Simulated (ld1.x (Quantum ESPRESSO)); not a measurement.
# Pseudopotential generation for zirconium: PAW, PBE

Task: generate the file, and judge it by its errors in other configurations, its logarithmic derivatives, its ghosts and its cutoff.

The numbers are computed with ld1.x (Quantum ESPRESSO) 7.5 (PBE, scalar-relativistic, spin-unpolarised reference atom).

## (1) Starting point

Typed settings, in words:

```
element                 : zirconium (Zr, Z = 40)
type                    : PAW
frozen core             : [Ar] 3d10
valence charge          : 12
reference configuration : 4s2 4p6 4d2 5s1 5p0 (charge +1)
partial waves           : 4s (bound): rcut 1.70, rcutus 1.95 bohr; 5s (bound): rcut 1.70, rcutus 1.95 bohr; 4p (bound): rcut 1.80, rcutus 2.35 bohr; 5p (bound, empty): rcut 1.80, rcutus 2.35 bohr; 4d (bound): rcut 1.45, rcutus 1.95 bohr; 4d channel at -0.2 Ry: rcut 1.45, rcutus 1.95 bohr
local potential         : all-electron potential smoothed inside 1.50 bohr (lloc = -1)
core correction         : Bessel-smoothed model core, default radius (core density twice the valence density)
augmentation charge     : GAUSS, radius 1.30 bohr
```

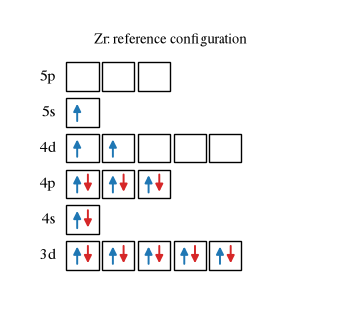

The outer shells as boxes. The arrows follow Hund's rule for the drawing; the calculation itself is spin-unpolarised.

An earlier all-electron run gives the scale for the radii.

All-electron outer shells of the reference configuration (PBE, scalar-relativistic, ld1.x):

```tsv
shell	level (eV)	outermost node (bohr)	outermost maximum (bohr)
3p	-324.34	0.18	0.40
3d	-181.39	–	0.35
4s	-61.18	0.55	1.08
4p	-39.14	0.56	1.17
4d	-9.98	0.58	1.59
5s	-9.94	1.46	3.00
5p	-6.26	1.68	3.71
```

## (2) Generation

The input, Zr.in:

```
 &input
   title='Zr', zed=40., rel=1, dft='PBE', iswitch=3,
   config='[Kr] 4d2 5s1 5p0',
   nld=3, rlderiv=2.55, eminld=-6.0, emaxld=5.0, deld=0.02
 /
 &inputp
   pseudotype=3, lpaw=.true., tm=.true., lloc=-1, rcloc=1.50,
   nlcc=.true., new_core_ps=.true.,
   which_augfun='GAUSS', rmatch_augfun=1.30,
   file_pseudopw='Zr.UPF', file_wfcaegen='ae.wfc', file_wfcncgen='nc.wfc', file_beta='beta', file_chi='chi', file_wfcusgen='us.wfc'
 /
6
4S  1  0   2.00   0.00  1.70  1.95  0.0
5S  2  0   1.00   0.00  1.70  1.95  0.0
4P  2  1   6.00   0.00  1.80  2.35  0.0
5P  3  1   0.00   0.00  1.80  2.35  0.0
4D  3  2   2.00   0.00  1.45  1.95  0.0
4D  3  2   0.00  -0.20  1.45  1.95  0.0
 &test
   configts(1)='4s2 4p6 4d2 5s1 5p0'
 /
```

Started as:

```
$ ld1.x < Zr.in > Zr.out
```

What the program wrote to Zr.out (without the banner and most projector matrices):

```text
     Program LD1 v.7.5
     --------------------------- All-electron run ----------------------------

     Zr
     scalar relativistic calculation

     atomic number is 40.00
     dft =PBE   lsd =0 sic =0 latt =0  beta=0.20 tr2=1.0E-14
     Exchange-correlation= PBE
                           (   1   4   3   4   0   0   0)
     mesh =1225 r(mesh) = 100.59681 a.u. xmin = -7.00 dx = 0.01250
     1 Ry =  13.60569312 eV, c = 137.03599908

     n l     nl                  e(Ry)          e(Ha)          e(eV)
     1 0     1S 1( 2.00)     -1310.6194      -655.3097    -17831.8848
     2 0     2S 1( 2.00)      -182.0212       -91.0106     -2476.5240
     2 1     2P 1( 6.00)      -162.3687       -81.1844     -2209.1390
     3 0     3S 1( 2.00)       -30.2413       -15.1207      -411.4544
     3 1     3P 1( 6.00)       -23.8386       -11.9193      -324.3409
     4 0     4S 1( 2.00)        -4.4966        -2.2483       -61.1791
     4 1     4P 1( 6.00)        -2.8768        -1.4384       -39.1410
     3 2     3D 1(10.00)       -13.3316        -6.6658      -181.3863
     4 2     4D 1( 2.00)        -0.7337        -0.3668        -9.9822
     5 0     5S 1( 1.00)        -0.7309        -0.3654        -9.9443
     5 1     5P 1( 0.00)        -0.4602        -0.2301        -6.2615

     final scf error:  8.8E-15 reached in  23 iterations

     Etot =   -7196.542213 Ry,   -3598.271106 Ha,  -97913.944892 eV

     Ekin =    7399.671122 Ry,    3699.835561 Ha,  100677.654493 eV
     Encl =  -17309.385396 Ry,   -8654.692698 Ha, -235506.185849 eV
     Eh   =    2940.646499 Ry,    1470.323250 Ha,   40009.533852 eV
     Exc  =    -227.474437 Ry,    -113.737219 Ha,   -3094.947389 eV

     normalization and overlap integrals

     s(1S/1S) =  1.000000  <r> =   0.0371  <r2> =    0.0019  r(max) =   0.0241
     s(2S/2S) =  1.000000  <r> =   0.1626  <r2> =    0.0312  r(max) =   0.1368
     s(2P/2P) =  1.000000  <r> =   0.1417  <r2> =    0.0245  r(max) =   0.1093
     s(3S/3S) =  1.000000  <r> =   0.4584  <r2> =    0.2410  r(max) =   0.4060
     s(3P/3P) =  1.000000  <r> =   0.4621  <r2> =    0.2489  r(max) =   0.4010
     s(4S/4S) =  1.000000  <r> =   1.2131  <r2> =    1.6691  r(max) =   1.0764
     s(4P/4P) =  1.000000  <r> =   1.3677  <r2> =    2.1464  r(max) =   1.1748
     s(3D/3D) =  1.000000  <r> =   0.4525  <r2> =    0.2477  r(max) =   0.3495
     s(4D/4D) =  1.000000  <r> =   2.1365  <r2> =    5.5499  r(max) =   1.5859
     s(5S/5S) =  1.000000  <r> =   3.4278  <r2> =   13.2670  r(max) =   3.0000
     s(5P/5P) =  1.000000  <r> =   4.2925  <r2> =   20.8610  r(max) =   3.7103

     ------------------------ End of All-electron run ------------------------

     --------------------- Generating PAW atomic setup --------------------

      Generating local potential from pseudized AE potential:
      Matching radius rcloc =   1.5000

      Local pseudo, rcloc= 1.509 Estimated cut-off energy=    10.69 Ry

      Computing core charge for nlcc:

       r > 0.80 : true rho core
      Core charge pseudized with two Bessel functions
      Integrated core pseudo-charge :  14.71
      Wfc-us  4S rcutus= 1.937  Estimated cut-off energy=    14.57 Ry
      Wfc-us  5S rcutus= 1.937  Estimated cut-off energy=    29.49 Ry
      Wfc-us  4P rcutus= 2.366  Estimated cut-off energy=    15.42 Ry
      Wfc-us  5P rcutus= 2.366  Estimated cut-off energy=    29.06 Ry
      Wfc-us  4D rcutus= 1.937  Estimated cut-off energy=    30.12 Ry
      Wfc-us  4D rcutus= 1.937  Estimated cut-off energy=    31.68 Ry

     Required augmentation: GAUSS   radius:    1.300000
     Message from routine us2paw:
     GAUSS augmentation functions are ususally harder than BESSEL; use BESSEL instead unless you have discontinuity in local potential

     Estimated PAW energy = -306.154274 Ryd

     The PAW screened D coefficients
     9.16983     4.90104     0.00000     0.00000     0.00000     0.00000
     4.90104     2.42475     0.00000     0.00000     0.00000     0.00000
     0.00000     0.00000    -0.22670     1.51189     0.00000     0.00000
     0.00000     0.00000     1.51189     1.21448     0.00000     0.00000
     0.00000     0.00000     0.00000     0.00000     0.13211     0.10200
     0.00000     0.00000     0.00000     0.00000     0.10200     0.08110

     The PAW descreened D coefficients (US)
     1.22717    -0.20217     0.00000     0.00000     0.00000     0.00000
    -0.20217    -0.52885     0.00000     0.00000     0.00000     0.00000
     0.00000     0.00000     4.81903    -1.55292     0.00000     0.00000
     0.00000     0.00000    -1.55292    -2.94038     0.00000     0.00000
     0.00000     0.00000     0.00000     0.00000     0.59463     0.50833
     0.00000     0.00000     0.00000     0.00000     0.50833     0.43125

     ------------------- End of pseudopotential generation -------------------

     [... the all-electron block is printed once more ...]


     Computing logarithmic derivative in   2.53423
     Computing logarithmic derivative in   2.53423
     Computing the partial wave expansion
     R is outside the sphere for l=    0 j= 0.00
     R is outside the sphere for l=    0 j= 0.00
     R is outside the sphere for l=    1 j= 0.00
     R is outside the sphere for l=    1 j= 0.00
     R is outside the sphere for l=    2 j= 0.00
     R is outside the sphere for l=    2 j= 0.00

     ---------------------- Testing the pseudopotential ----------------------

     Zr
     scalar relativistic calculation

     atomic number is 40.00   valence charge is 12.00
     dft = SLA  PW   PBX  PBC   lsd =0 sic =0 latt =0  beta=0.20 tr2=1.0E-14
     mesh =1225 r(mesh) = 100.59681 xmin = -7.00 dx = 0.01250

     n l     nl             e AE (Ry)        e PS (Ry)    De AE-PS (Ry)
     1 0     4S   1( 2.00)       -4.49658       -4.49655       -0.00003
     2 1     4P   1( 6.00)       -2.87681       -2.87679       -0.00002
     3 2     4D   1( 2.00)       -0.73368       -0.73367       -0.00001
     2 0     5S   1( 1.00)       -0.73090       -0.73089       -0.00001
     3 1     5P   1( 0.00)       -0.46021       -0.46021       -0.00000

     eps = 5.3E-15  iter =  6

     Etot =   -7196.542213 Ry,   -3598.271106 Ha,  -97913.944892 eV
     Etotps =  -306.154268 Ry,    -153.077134 Ha,   -4165.441018 eV

     Ekin =     136.124387 Ry,      68.062193 Ha,    1852.066636 eV
     Encl =    -283.109969 Ry,    -141.554984 Ha,   -3851.907354 eV
     Ehrt =      68.305808 Ry,      34.152904 Ha,     929.347868 eV
     Ecxc =    -227.474495 Ry,    -113.737247 Ha,   -3094.948168 eV
     (Ecc =     -50.428333 Ry,     -25.214166 Ha,    -686.112419 eV)

     ---------------------- End of pseudopotential test ----------------------
```

Wall time 2.3 s (1 thread of Neoverse-V1, shared host). (Generation and the later configuration tests together.)

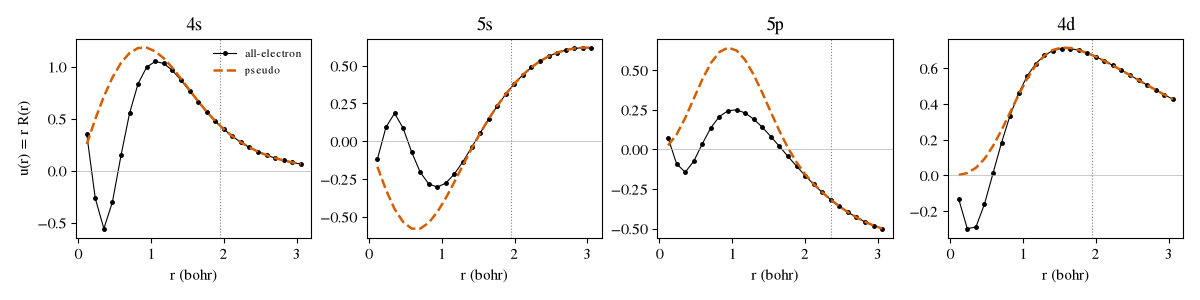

All-electron and pseudo partial waves (4s, 5s, 5p, 4d), with the matching radii dotted. The curves join 26 sampled radii, too few to resolve the innermost nodes.

## (3) Configuration tests

The input, Zr.test.in:

```
 &input
   title='Zr', zed=40., rel=1, dft='PBE', iswitch=2,
   config='[Kr] 4d2 5s1 5p0'
 /
 &test
   file_pseudo='Zr.UPF', nconf=8,
   configts(1)='4s2 4p6 4d2 5s1 5p0',
   configts(2)='4s2 4p6 4d2 5s2 5p0',
   configts(3)='4s2 4p6 4d2 5s0 5p0',
   configts(4)='4s2 4p6 4d1 5s0 5p0',
   configts(5)='4s2 4p6 4d3 5s0 5p0',
   configts(6)='4s2 4p6 4d2 5s0 5p2',
   configts(7)='4s1 4p6 4d2 5s2 5p0',
   configts(8)='4s2 4p6 4d1 5s2 5p0'
 /
```

Started as:

```
$ ld1.x < Zr.test.in > Zr.test.out
```

Zr.test.out, the pseudopotential blocks:

```text
     ---------------------- Testing the pseudopotential ----------------------

     Zr
     scalar relativistic calculation

     atomic number is 40.00   valence charge is 12.00
     dft =SLA  PW   PBX  PBC   lsd =0 sic =0 latt =0  beta=0.20 tr2=1.0E-14
     mesh =1225 r(mesh) = 100.59681 xmin = -7.00 dx = 0.01250

     n l     nl             e AE (Ry)        e PS (Ry)    De AE-PS (Ry)
     1 0     4S   1( 2.00)       -4.49658       -4.49655       -0.00003
     2 1     4P   1( 6.00)       -2.87681       -2.87679       -0.00002
     3 2     4D   1( 2.00)       -0.73368       -0.73367       -0.00001
     2 0     5S   1( 1.00)       -0.73090       -0.73089       -0.00001
     3 1     5P   1( 0.00)       -0.46021       -0.46021       -0.00000

     eps = 5.2E-15  iter =  6

     Etot =   -7196.542213 Ry,   -3598.271106 Ha,  -97913.944892 eV
     Etotps =  -306.154268 Ry,    -153.077134 Ha,   -4165.441018 eV

     Ekin =     136.124387 Ry,      68.062193 Ha,    1852.066636 eV
     Encl =    -283.109969 Ry,    -141.554984 Ha,   -3851.907354 eV
     Ehrt =      68.305808 Ry,      34.152904 Ha,     929.347868 eV
     Ecxc =    -227.474495 Ry,    -113.737247 Ha,   -3094.948168 eV
     (Ecc =     -50.428333 Ry,     -25.214166 Ha,    -686.112419 eV)

     ---------------------- End of pseudopotential test ----------------------

     ---------------------- Testing the pseudopotential ----------------------

     Zr
     [...]
     n l     nl             e AE (Ry)        e PS (Ry)    De AE-PS (Ry)
     1 0     4S   1( 2.00)       -4.00601       -4.00572       -0.00029
     2 1     4P   1( 6.00)       -2.38587       -2.38572       -0.00015
     3 2     4D   1( 2.00)       -0.26451       -0.26446       -0.00006
     2 0     5S   1( 2.00)       -0.32628       -0.32628        0.00000
     3 1     5P   1( 0.00)       -0.10799       -0.10801        0.00002

     eps = 6.1E-15  iter = 16

     Etot =   -7197.066779 Ry,   -3598.533389 Ha,  -97921.081979 eV
     Etotps =  -306.678905 Ry,    -153.339453 Ha,   -4172.579071 eV
     dEtot_ae =      -0.524566 Ry
     dEtot_ps =      -0.524637 Ry,   Delta E=       0.000071 Ry

     [...]
     ---------------------- End of pseudopotential test ----------------------

     ---------------------- Testing the pseudopotential ----------------------

     Zr
     [...]
     n l     nl             e AE (Ry)        e PS (Ry)    De AE-PS (Ry)
     1 0     4S   1( 2.00)       -5.07046       -5.07023       -0.00023
     2 1     4P   1( 6.00)       -3.44852       -3.44824       -0.00028
     3 2     4D   1( 2.00)       -1.27152       -1.27142       -0.00010
     2 0     5S   1( 0.00)       -1.17881       -1.17879       -0.00002
     3 1     5P   1( 0.00)       -0.85757       -0.85778        0.00021

     eps = 5.0E-15  iter = 20

     Etot =   -7195.591120 Ry,   -3597.795560 Ha,  -97901.004620 eV
     Etotps =  -305.203067 Ry,    -152.601533 Ha,   -4152.499268 eV
     dEtot_ae =       0.951093 Ry
     dEtot_ps =       0.951201 Ry,   Delta E=      -0.000109 Ry

     [...]
     ---------------------- End of pseudopotential test ----------------------

     ---------------------- Testing the pseudopotential ----------------------

     Zr
     [...]
     n l     nl             e AE (Ry)        e PS (Ry)    De AE-PS (Ry)
     1 0     4S   1( 2.00)       -5.99378       -5.98580       -0.00799  !
     2 1     4P   1( 6.00)       -4.34899       -4.34270       -0.00629  !
     3 2     4D   1( 1.00)       -2.07285       -2.06940       -0.00346
     2 0     5S   1( 0.00)       -1.78561       -1.78533       -0.00029
     3 1     5P   1( 0.00)       -1.39421       -1.39644        0.00223

     eps = 6.8E-15  iter = 16

     Etot =   -7193.928092 Ry,   -3596.964046 Ha,  -97878.377969 eV
     Etotps =  -303.541542 Ry,    -151.770771 Ha,   -4129.893071 eV
     dEtot_ae =       2.614121 Ry
     dEtot_ps =       2.612726 Ry,   Delta E=       0.001395 Ry

     [...]
     ---------------------- End of pseudopotential test ----------------------

     ---------------------- Testing the pseudopotential ----------------------

     Zr
     [...]
     n l     nl             e AE (Ry)        e PS (Ry)    De AE-PS (Ry)
     1 0     4S   1( 2.00)       -4.29626       -4.29902        0.00276
     2 1     4P   1( 6.00)       -2.68846       -2.69032        0.00186
     3 2     4D   1( 3.00)       -0.59945       -0.59991        0.00046
     2 0     5S   1( 0.00)       -0.65674       -0.65661       -0.00013
     3 1     5P   1( 0.00)       -0.40744       -0.40739       -0.00005

     eps = 4.6E-15  iter = 12

     Etot =   -7196.514013 Ry,   -3598.257007 Ha,  -97913.561222 eV
     Etotps =  -306.126257 Ry,    -153.063128 Ha,   -4165.059906 eV
     dEtot_ae =       0.028199 Ry
     dEtot_ps =       0.028011 Ry,   Delta E=       0.000188 Ry

     [...]
     ---------------------- End of pseudopotential test ----------------------

     ---------------------- Testing the pseudopotential ----------------------

     Zr
     [...]
     n l     nl             e AE (Ry)        e PS (Ry)    De AE-PS (Ry)
     1 0     4S   1( 2.00)       -4.18159       -4.18096       -0.00062
     2 1     4P   1( 6.00)       -2.56038       -2.55842       -0.00195
     3 2     4D   1( 2.00)       -0.41200       -0.41123       -0.00077
     2 0     5S   1( 0.00)       -0.42378       -0.42348       -0.00030
     3 1     5P   1( 2.00)       -0.18633       -0.18654        0.00021

     eps = 2.4E-15  iter = 18

     Etot =   -7196.610065 Ry,   -3598.305033 Ha,  -97914.868074 eV
     Etotps =  -306.222800 Ry,    -153.111400 Ha,   -4166.373440 eV
     dEtot_ae =      -0.067853 Ry
     dEtot_ps =      -0.068532 Ry,   Delta E=       0.000679 Ry

     [...]
     ---------------------- End of pseudopotential test ----------------------

     ---------------------- Testing the pseudopotential ----------------------

     Zr
     [...]
     n l     nl             e AE (Ry)        e PS (Ry)    De AE-PS (Ry)
     1 0     4S   1( 1.00)       -4.92348       -4.90085       -0.02263  !
     2 1     4P   1( 6.00)       -3.26419       -3.24498       -0.01921  !
     3 2     4D   1( 2.00)       -0.99112       -0.98210       -0.00902  !
     2 0     5S   1( 2.00)       -0.83829       -0.83840        0.00011
     3 1     5P   1( 0.00)       -0.52987       -0.53239        0.00251

     eps = 1.1E-15  iter = 18

     Etot =   -7192.618175 Ry,   -3596.309088 Ha,  -97860.555643 eV
     Etotps =  -302.238769 Ry,    -151.119384 Ha,   -4112.167939 eV
     dEtot_ae =       3.924037 Ry
     dEtot_ps =       3.915499 Ry,   Delta E=       0.008538 Ry

     [...]
     ---------------------- End of pseudopotential test ----------------------

     ---------------------- Testing the pseudopotential ----------------------

     Zr
     [...]
     n l     nl             e AE (Ry)        e PS (Ry)    De AE-PS (Ry)
     1 0     4S   1( 2.00)       -4.72646       -4.72028       -0.00617  !
     2 1     4P   1( 6.00)       -3.09150       -3.08637       -0.00513  !
     3 2     4D   1( 1.00)       -0.88850       -0.88636       -0.00214
     2 0     5S   1( 2.00)       -0.81192       -0.81173       -0.00019
     3 1     5P   1( 0.00)       -0.51719       -0.51771        0.00053

     eps = 5.2E-15  iter = 15

     Etot =   -7196.503510 Ry,   -3598.251755 Ha,  -97913.418318 eV
     Etotps =  -306.116549 Ry,    -153.058274 Ha,   -4164.927825 eV
     dEtot_ae =       0.038702 Ry
     dEtot_ps =       0.037719 Ry,   Delta E=       0.000984 Ry

     [...]
     ---------------------- End of pseudopotential test ----------------------
```

Energies count from the reference configuration 4s2 4p6 4d2 5s1 5p0; the error is all-electron less pseudo.

| valence configuration | charge | ΔE all-electron (eV) | error AE − PS (meV) |
| --- | --- | --- | --- |
| 4s2 4p6 4d2 5s2 5p0 | 0 | -7.137 | +1.0 |
| 4s2 4p6 4d2 5s0 5p0 | +2 | 12.940 | -1.5 |
| 4s2 4p6 4d1 5s0 5p0 | +3 | 35.567 | +19 |
| 4s2 4p6 4d3 5s0 5p0 | +1 | 0.384 | +2.6 |
| 4s2 4p6 4d2 5s0 5p2 | 0 | -0.923 | +9.2 |
| 4s1 4p6 4d2 5s2 5p0 | +1 | 53.389 | +116 |
| 4s2 4p6 4d1 5s2 5p0 | +1 | 0.527 | +13 |

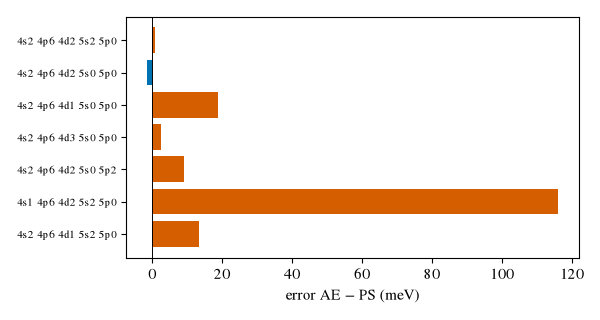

Error of the potential in each test configuration.

## (4) Logarithmic derivatives

Taken from the files of the generation run. The phase is arctan(r·u′/u) with u = r·R, unwrapped, with energies in Ry. A pole is an energy at which the radial function vanishes at the test radius. The pseudo phase is shifted by a multiple of π to meet the all-electron one at the reference energy. Levels narrower than the energy grid can be missing from the poles. Left out: p, where the overlap operator is not positive , so their phases aren't trusted. The last column is the largest difference on the grid between −1 and +1 Ry.

| channel | radius (bohr) | reference (Ry) | poles AE | poles PS | window around the reference with phases within 0.05 rad (Ry) | largest difference near zero (rad) |
| --- | --- | --- | --- | --- | --- | --- |
| s | 2.53 | -0.73 | -4.40, 3.19 | -4.40, 3.21 | the whole range | 0.001 |
| d | 2.53 | -0.73 | 0.08 | 0.08 | below 2.7 | 0.000 |

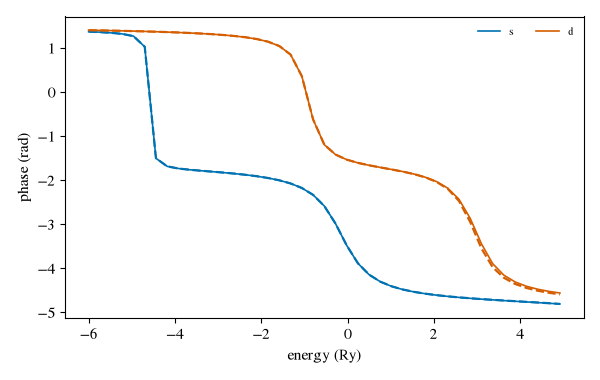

All-electron (solid) and pseudo (dashed) phases against energy.

## (5) Cutoff and ghost test in a Bessel basis

A separate test, outside the generator: the pseudo-atom's Hamiltonian at the reference potential is diagonalised in spherical Bessel functions j_l(qr) that vanish at 20 bohr, with q² up to the cutoff.

No cutoffs are read. The overlap operator is not positive in p (lowest eigenvalue -0.306), so the test is not defined there. The ghost test is not conclusive.

## (6) Results

| quantity | value |
| --- | --- |
| cutoffs | not determined |
| bound ghosts | not determined |
| largest test error (AE − PS) | +116 meV, for 4s1 4p6 4d2 5s2 5p0 |
| largest phase difference near zero energy, channels read | 0.001 rad |
| lowest eigenvalue of the overlap (Bessel basis) | -0.306 (p) |

The overlap operator is not positive definite in p, so a plane-wave run would break down once the basis is large enough. By total energies transferability is fair for so large an energy: the largest error is 116 meV on 53.4 eV, for 4s1 4p6 4d2 5s2 5p0. That test lies far up in energy; among those under 40 eV, nearer to bonding, the largest error is 19 meV. No cutoffs are read. Ghosts could not be judged. Near zero energy the phases of the channels with partial waves that could be evaluated agree within 0.001 rad. These are tests on the free atom; a crystal test is still owed.
